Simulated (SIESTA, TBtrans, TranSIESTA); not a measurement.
# Transport through 5 layers of Rh in Ni(100), on the host's in-plane sites, part 3 of 4

How much does the conductance of 5 layers of Rh in Ni(100), on the host's in-plane sites change when one lead's moments are turned? The current runs along the third cell vector; the first and last atoms are layers of the leads.

SIESTA 5.4.2, TranSIESTA 5.4.2 and TBtrans 5.4.2; PBE, numerical atomic orbitals (SZP), PseudoDojo norm-conserving files converted to PSML; Green functions with half-infinite leads (the session's first sound run).

So far. Step 2 (Bulk run of the lead): SIESTA lists orbital radii in bohr. The longest on the lead's atoms, 6.17 bohr, is 3.26 Å, so two such orbitals overlap up to 6.53 Å; the nearest atoms of layers two apart are 8.97 Å apart. The projectors of the pseudopotentials let the Hamiltonian reach a little farther than the overlap. Step 3 (The junction at zero bias, case parallel): The open region is not held to a fixed charge; it ends 4.0e-4 electron over neutrality, which is small.

## 4. T(E) at 0 V, case parallel

This step: PBE, numerical atomic orbitals (SZP), PseudoDojo norm-conserving files converted to PSML; open system by non-equilibrium Green functions (TBtrans 5.4.2).

With the Hamiltonian fixed, the transmission follows on an energy grid along the real axis; no further self-consistency is needed.

Contents of TBT.fdf:

```
TS.Voltage 0 eV
%block TBT.k
  20 0 0 0.0
  0 20 0 0.0
  0 0 1 0.0
%endblock TBT.k
%block TBT.Contour.line
  from -1.02 eV to 1.02 eV
  delta 0.04 eV
  method mid-rule
%endblock TBT.Contour.line
TBT.T.Bulk true
TBT.DOS.Gf true
TBT.T.Eig 0
TBT.Elecs.Eta 0.0001 eV
%include DEV.fdf
```

Run with:

```bash
> OMP_NUM_THREADS=1 mpirun -n 4 tbtrans TBT.fdf > parallel.tbt0.out
```

Log:

```text
[set-up: chosen lines alone; mixer, timer, moment and ruler lines and repeats of a warning are left out throughout]
                           *  WELCOME TO TBtrans  *
reinit: Reading from file TBT.fdf
reinit: System Label: DEV
tbt: Number of transport k-points = 202
tbt: Electronic temperature (reference)             =  300.0000 K
tbt: No applied bias
tbt:           >> Electrodes <<
tbt: >> Left
tbt:   Chemical shift                               =    0.000000 eV
tbt:   Electronic temperature                       =  300.000000 K
tbt:   Electrode self-energy imaginary Eta          =  0.1000E-03 eV
tbt: >> Right
tbt:   Chemical shift                               =    0.000000 eV
tbt:   Electronic temperature                       =  300.000000 K
tbt:   Electrode self-energy imaginary Eta          =  0.1000E-03 eV
ts:              >> TBtrans contour <<
 Left principal cell is perfect!
 Right principal cell is perfect!
Region (10): [A]-device
  [ 5 -- 14 ]
  [ 1 -- 4 ]
  [ 5 -- 8 ]
  [ 15 -- 18 ]
  [ 11 -- 14 ]
Region (3): [TRI] device region
tbt: [memory] sum of electrode and sparse: 4.286 MB
tbt: Estimated file size of DEV.TBT_UP.nc: 9.325 MB
[...]
Currents (ensure entire Fermi function window):
Left -> Right, V [V] / I [A]:  0.00000     V /  0.00000     A
Left -> Right, V [V] / P [W]:  0.00000     V /  0.00000     W
[...]
tbt: Estimated file size of DEV.TBT_DN.nc: 9.325 MB
[...]
Currents (ensure entire Fermi function window):
Left -> Right, V [V] / I [A]:  0.00000     V /  0.00000     A
Left -> Right, V [V] / P [W]:  0.00000     V /  0.00000     W
```

The job ended after 84 s (4 MPI ranks of Arm Neoverse V2, shared host; peak memory 0.26 GiB).

Numbers from this step:

```yaml
transmission_of_spin_up: 0.5478
transmission_of_spin_down: 1.404
open_channels_spin_up: 0.8521
open_channels_spin_down: 2.166
conductance: 0.9455 G₀
conductance_per_area: 1.18e15 S/m²
```

Each spin. Transmission against energy, zero at the Fermi level:

| energy (eV) | up | down |
| --- | --- | --- |
| -1.000 | 0.965 | 0.966 |
| -0.920 | 0.987 | 1.03 |
| -0.880 | 0.970 | 1.05 |
| -0.800 | 1.02 | 1.10 |
| -0.760 | 0.992 | 1.20 |
| -0.640 | 0.866 | 1.19 |
| -0.520 | 0.476 | 1.16 |
| -0.400 | 0.575 | 1.20 |
| -0.320 | 0.620 | 1.17 |
| -0.280 | 0.589 | 1.22 |
| -0.160 | 0.578 | 1.31 |
| -0.040 | 0.547 | 1.32 |
| 0.000 | 0.548 | 1.40 |
| 0.040 | 0.525 | 1.37 |
| 0.160 | 0.541 | 1.04 |
| 0.200 | 0.567 | 0.858 |
| 0.280 | 0.521 | 0.690 |
| 0.400 | 0.592 | 0.592 |
| 0.520 | 0.553 | 0.515 |
| 0.640 | 0.548 | 0.576 |
| 0.760 | 0.546 | 0.570 |
| 0.880 | 0.572 | 0.593 |
| 1.000 | 0.569 | 0.600 |

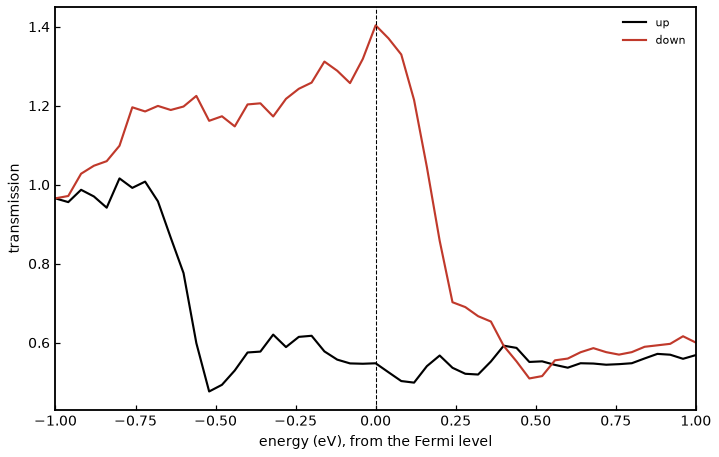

Transmission, plotted against energy.

At the mean Fermi level; k in fractions of b1, b2. Transmission by k, spin up, the first 40 of 202 rows:

| k1 | k2 | weight | t |
| --- | --- | --- | --- |
| -0.45 | 0 | 0.005 | 1.58 |
| -0.4 | 0 | 0.005 | 0.5987 |
| -0.35 | 0 | 0.005 | 0.8429 |
| -0.3 | 0 | 0.005 | 0.9998 |
| -0.25 | 0 | 0.005 | 0.9927 |
| -0.2 | 0 | 0.005 | 0.9718 |
| -0.15 | 0 | 0.005 | 0.9659 |
| -0.1 | 0 | 0.005 | 0.9985 |
| -0.05 | 0 | 0.005 | 0.747 |
| 0 | 0 | 0.0025 | 0.7458 |
| 0.5 | 0 | 0.0025 | 1.6 |
| -0.45 | 0.05 | 0.005 | 0.5318 |
| -0.4 | 0.05 | 0.005 | 0.8378 |
| -0.35 | 0.05 | 0.005 | 0.8008 |
| -0.3 | 0.05 | 0.005 | 0.5479 |
| -0.25 | 0.05 | 0.005 | 0.4308 |
| -0.2 | 0.05 | 0.005 | 0.7578 |
| -0.15 | 0.05 | 0.005 | 0.9186 |
| -0.1 | 0.05 | 0.005 | 0.98 |
| -0.05 | 0.05 | 0.005 | 0.8901 |
| 0 | 0.05 | 0.005 | 0.747 |
| 0.05 | 0.05 | 0.005 | 0.8901 |
| 0.1 | 0.05 | 0.005 | 0.98 |
| 0.15 | 0.05 | 0.005 | 0.9186 |
| 0.2 | 0.05 | 0.005 | 0.7578 |
| 0.25 | 0.05 | 0.005 | 0.4308 |
| 0.3 | 0.05 | 0.005 | 0.5479 |
| 0.35 | 0.05 | 0.005 | 0.8008 |
| 0.4 | 0.05 | 0.005 | 0.8378 |
| 0.45 | 0.05 | 0.005 | 0.5318 |
| 0.5 | 0.05 | 0.005 | 0.4463 |
| -0.45 | 0.1 | 0.005 | 0.04105 |
| -0.4 | 0.1 | 0.005 | 0.6659 |
| -0.35 | 0.1 | 0.005 | 0.1267 |
| -0.3 | 0.1 | 0.005 | 0.9895 |
| -0.25 | 0.1 | 0.005 | 0.9908 |
| -0.2 | 0.1 | 0.005 | 0.9917 |
| -0.15 | 0.1 | 0.005 | 0.9785 |
| -0.1 | 0.1 | 0.005 | 0.8098 |
| -0.05 | 0.1 | 0.005 | 0.98 |

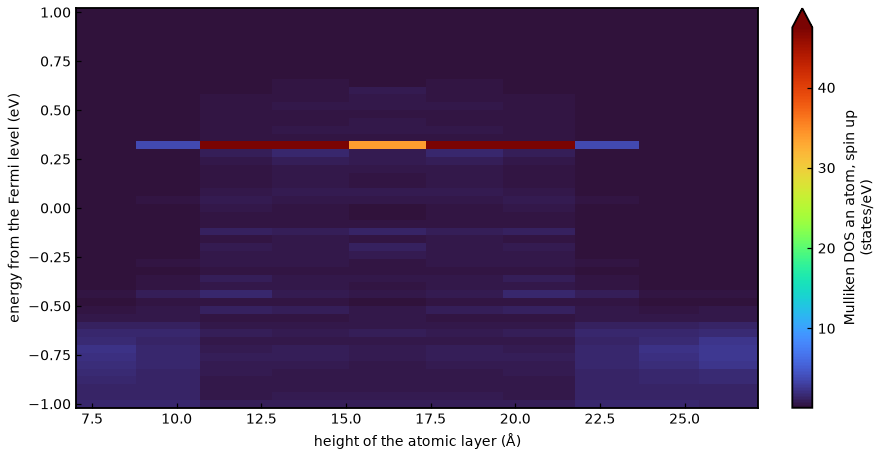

Mulliken DOS an atom, spin up over height of the atomic layer and energy from the Fermi level.

At the mean Fermi level; k in fractions of b1, b2. Transmission by k, spin down, the first 40 of 202 rows:

| k1 | k2 | weight | t |
| --- | --- | --- | --- |
| -0.45 | 0 | 0.005 | 0.5648 |
| -0.4 | 0 | 0.005 | 0.5523 |
| -0.35 | 0 | 0.005 | 2.161 |
| -0.3 | 0 | 0.005 | 1.944 |
| -0.25 | 0 | 0.005 | 1.998 |
| -0.2 | 0 | 0.005 | 1.591 |
| -0.15 | 0 | 0.005 | 1.551 |
| -0.1 | 0 | 0.005 | 1.653 |
| -0.05 | 0 | 0.005 | 2.079 |
| 0 | 0 | 0.0025 | 2.802 |
| 0.5 | 0 | 0.0025 | 0.7253 |
| -0.45 | 0.05 | 0.005 | 1.012 |
| -0.4 | 0.05 | 0.005 | 0.9531 |
| -0.35 | 0.05 | 0.005 | 2.099 |
| -0.3 | 0.05 | 0.005 | 1.971 |
| -0.25 | 0.05 | 0.005 | 1.992 |
| -0.2 | 0.05 | 0.005 | 1.754 |
| -0.15 | 0.05 | 0.005 | 1.455 |
| -0.1 | 0.05 | 0.005 | 1.731 |
| -0.05 | 0.05 | 0.005 | 1.982 |
| 0 | 0.05 | 0.005 | 2.079 |
| 0.05 | 0.05 | 0.005 | 1.982 |
| 0.1 | 0.05 | 0.005 | 1.731 |
| 0.15 | 0.05 | 0.005 | 1.455 |
| 0.2 | 0.05 | 0.005 | 1.754 |
| 0.25 | 0.05 | 0.005 | 1.992 |
| 0.3 | 0.05 | 0.005 | 1.971 |
| 0.35 | 0.05 | 0.005 | 2.099 |
| 0.4 | 0.05 | 0.005 | 0.9531 |
| 0.45 | 0.05 | 0.005 | 1.012 |
| 0.5 | 0.05 | 0.005 | 0.9633 |
| -0.45 | 0.1 | 0.005 | 1.299 |
| -0.4 | 0.1 | 0.005 | 1.037 |
| -0.35 | 0.1 | 0.005 | 2.077 |
| -0.3 | 0.1 | 0.005 | 1.988 |
| -0.25 | 0.1 | 0.005 | 1.997 |
| -0.2 | 0.1 | 0.005 | 1.912 |
| -0.15 | 0.1 | 0.005 | 1.245 |
| -0.1 | 0.1 | 0.005 | 1.651 |
| -0.05 | 0.1 | 0.005 | 1.731 |

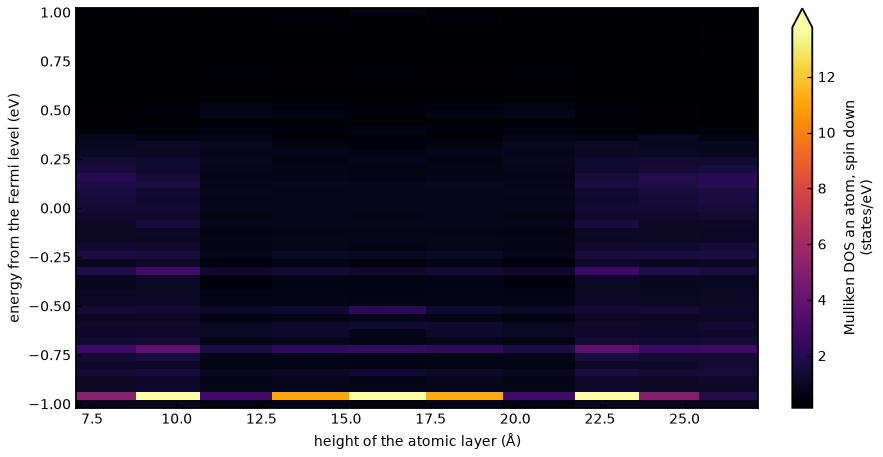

Mulliken DOS an atom, spin down over height of the atomic layer and energy from the Fermi level.

Each spin. Table of open channels of the lead by energy, zero at the Fermi level:

| energy (eV) | up | down |
| --- | --- | --- |
| -1.000 | 2.12 | 1.52 |
| -0.880 | 2.30 | 1.85 |
| -0.760 | 2.60 | 1.95 |
| -0.640 | 1.79 | 1.77 |
| -0.520 | 0.694 | 1.78 |
| -0.400 | 0.832 | 1.73 |
| -0.280 | 0.782 | 1.85 |
| -0.160 | 0.812 | 1.90 |
| -0.040 | 0.852 | 2.02 |
| 0.000 | 0.852 | 2.17 |
| 0.040 | 0.852 | 2.23 |
| 0.160 | 0.842 | 2.14 |
| 0.280 | 0.862 | 1.27 |
| 0.400 | 0.902 | 0.961 |
| 0.520 | 0.922 | 0.812 |
| 0.640 | 0.942 | 0.852 |
| 0.760 | 0.942 | 0.852 |
| 0.880 | 0.892 | 0.912 |
| 1.000 | 0.942 | 0.942 |

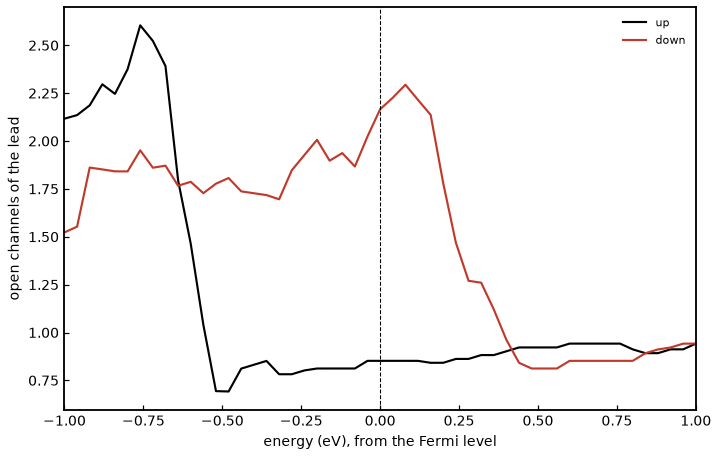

Open channels of the lead, plotted against energy.

The conductance is 0.946 G0. By hand: With G0 = 2e²/h = 77.48 µS, G = 0.946 × 77.48 µS = 73.3 µS, a resistance of 13.6 kΩ a cell. Per area that is a resistance of 8.5e-4 Ω µm².

## 5. The second electrode, moments turned, case antiparallel

This step: PBE, numerical atomic orbitals (SZP), PseudoDojo norm-conserving files converted to PSML; periodic bulk run (SIESTA 5.4.2).

System of this step: principal layer of the right lead, moments turned. The cell holds 4 atoms: 4 Ni. Its edges and angles: a = 2.489 Å, b = 2.489 Å, c = 7.040 Å, α = 90.0°, β = 90.0°, γ = 90.0°. The structure's axis is c.

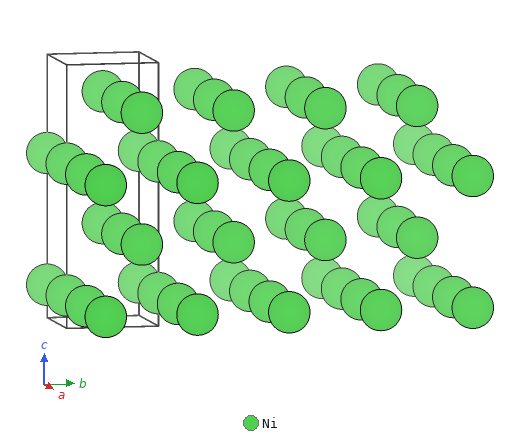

The cell of this step (nickel green). 3×4×1 cells are drawn. Some periodic images of atoms are drawn too.

With opposed moments the two leads differ, so the upper one needs an electrode run of its own, started with the moments turned.

Contents of ELECR.fdf:

```
SystemLabel ELECR
NumberOfAtoms 4
NumberOfSpecies 2
%block ChemicalSpeciesLabel
  1 28 Ni
  2 45 Rh
%endblock ChemicalSpeciesLabel
LatticeConstant 1.0 Ang
%block LatticeVectors
  2.489016 0.000000 0.000000
  0.000000 2.489016 0.000000
  0.000000 0.000000 7.040000
%endblock LatticeVectors
AtomicCoordinatesFormat Ang
%block AtomicCoordinatesAndAtomicSpecies
  0.000000 0.000000 0.880000 1
  1.244508 1.244508 2.640000 1
  0.000000 0.000000 4.400000 1
  1.244508 1.244508 6.160000 1
%endblock AtomicCoordinatesAndAtomicSpecies
%block DM.InitSpin
  1 -0.70
  2 -0.70
  3 -0.70
  4 -0.70
%endblock DM.InitSpin
XC.Functional GGA
XC.Authors PBE
PAO.BasisSize SZP
PAO.EnergyShift 0.01 Ry
PAO.SplitNorm 0.15
Mesh.Cutoff 300 Ry
ElectronicTemperature 300 K
Spin polarized
MaxSCFIterations 200
SCF.MustConverge true
SCF.DM.Tolerance 0.0001
SCF.H.Tolerance 0.001 eV
SCF.Mixer.Method Pulay
SCF.Mixer.Weight 0.05
SCF.Mixer.History 10
WriteMullikenPop 1
%block kgrid.MonkhorstPack
  10 0 0 0.0
  0 10 0 0.0
  0 0 14 0.0
%endblock kgrid.MonkhorstPack
Diag.ParallelOverK true
TS.HS.Save true
TS.DE.Save true
```

Run with:

```bash
> OMP_NUM_THREADS=1 mpirun -n 4 siesta ELECR.fdf > antiparallel.lead2.out
```

Log:

```text
[set-up: chosen lines alone; mixer, timer, moment and ruler lines and repeats of a warning are left out throughout]
                           *  WELCOME TO SIESTA  *
reinit: Reading from file ELECR.fdf
reinit: System Label: ELECR
Semicore shell(s) with  8 electrons included in the valence for Ni
Semicore shell(s) with  8 electrons included in the valence for Rh
# WARNING: This information might be incomplete!
siesta: System type = bulk
initatomlists: Number of atoms, orbitals, and projectors:      4    52    72
redata: Spin configuration                          = collinear
redata: Mesh Cutoff                                 =   300.0000 Ry
redata: Max. number of SCF Iter                     =      200
Total number of electrons:    72.000000
siesta: k-grid: Number of k-points = 760
Attempting to read DM from file... Failed...
InitMesh: MESH = 30 x 30 x 80 = 72000
InitMesh: Mesh cutoff (required, used) =   300.000   356.892 Ry
[...]
iscf     Eharris(eV)        E_KS(eV)     FreeEng(eV)     dDmax    Ef(eV) dHmax(eV)
   scf:    1   -18248.703013   -18252.026100   -18252.039744  0.908164 -0.916941  7.677643
   scf:    2   -18253.702523   -18252.880532   -18252.894168  0.014430 -1.164714  6.784285
   scf:    3   -18256.799280   -18255.809264   -18255.823764  0.093907 -2.998150  0.242805
   scf:    4   -18255.819510   -18255.817634   -18255.832052  0.004848 -2.897383  0.325389
   scf:    5   -18255.831660   -18255.824508   -18255.838871  0.006360 -2.911064  0.051018
   scf:    6   -18255.824750   -18255.824632   -18255.838987  0.000259 -2.914185  0.040315
   scf:    7   -18255.825518   -18255.825062   -18255.839327  0.002110 -2.923123  0.009730
   scf:    8   -18255.825131   -18255.825093   -18255.839339  0.000806 -2.921349  0.008680
mix: Pulay -- inversion failed, > SVD [rank/size] 5 / 7
   scf:    9   -18255.825091   -18255.825093   -18255.839344  0.000135 -2.919965  0.003103
   scf:   10   -18255.825094   -18255.825093   -18255.839344  0.000008 -2.919868  0.002895
   scf:   11   -18255.825094   -18255.825094   -18255.839344  0.000006 -2.919789  0.002722
   scf:   12   -18255.825096   -18255.825095   -18255.839344  0.000022 -2.919781  0.002961
   scf:   13   -18255.825111   -18255.825103   -18255.839345  0.000097 -2.918422  0.000133
SCF Convergence by DM+H criterion
max |DM_out - DM_in|         :     0.0000967562
max |H_out - H_in|      (eV) :     0.0001326429
SCF cycle converged after 13 iterations
[...]
siesta: E_KS(eV) =           -18255.8251
[...]
Max    0.000000    constrained
[...]
siesta: Final energy (eV):
siesta:  Band Struct. =   -2652.409785
siesta:       Kinetic =    8688.306812
siesta:       Hartree =    5145.211612
siesta:         Edftu =       0.000000
siesta:       Eso     =       0.000000
siesta:    Ext. field =       0.000000
siesta:         Exch. =   -2220.614628
siesta:         Corr. =    -120.527815
siesta:     Bulk bias =       0.000000
siesta:   Exch.-corr. =   -2341.142442
siesta:  Ion-electron =  -19203.672402
siesta:       Ion-ion =  -10544.528682
siesta:       Ekinion =       0.000000
siesta: D3 dispersion =       0.000000
siesta:         Total =  -18255.825103
siesta:         Fermi =      -2.918422
[...]
WARNING: BASIS_ENTHALPY and BASIS_HARRIS_ENTHALPY files are deprecated. They will be removed in future releases.
[...]
Mulliken Atomic Populations:
Atom #   charge [q] valence [e]      Sz [e]  Species
     1     0.000000   18.000000   -0.715168  Ni
     2     0.000000   18.000000   -0.715168  Ni
     3    -0.000000   18.000000   -0.715168  Ni
     4    -0.000000   18.000000   -0.715168  Ni
-------------------------------------------
 Total     0.000000               -2.860673
[...]
Job completed
Job completed
```

Run time: 15 s. Hardware: 4 MPI ranks; peak memory 0.69 GiB.

Numbers from this step:

```
orbitals : 52
```

(Part 3 of 4 ends here.)

[Logs are printed without paths, hosts, clocks, repeated set-up lines and the standing remarks that a program may print on its own settings, such as how far it seeks lower states.]

[Hosts, paths, dates, database ids (printed as entryN), source tags and the programs' standing remarks are cut or masked in the printed files.]

[The hand estimate by Mott's formula is printed only where it lies within 25 % of the full integral.]
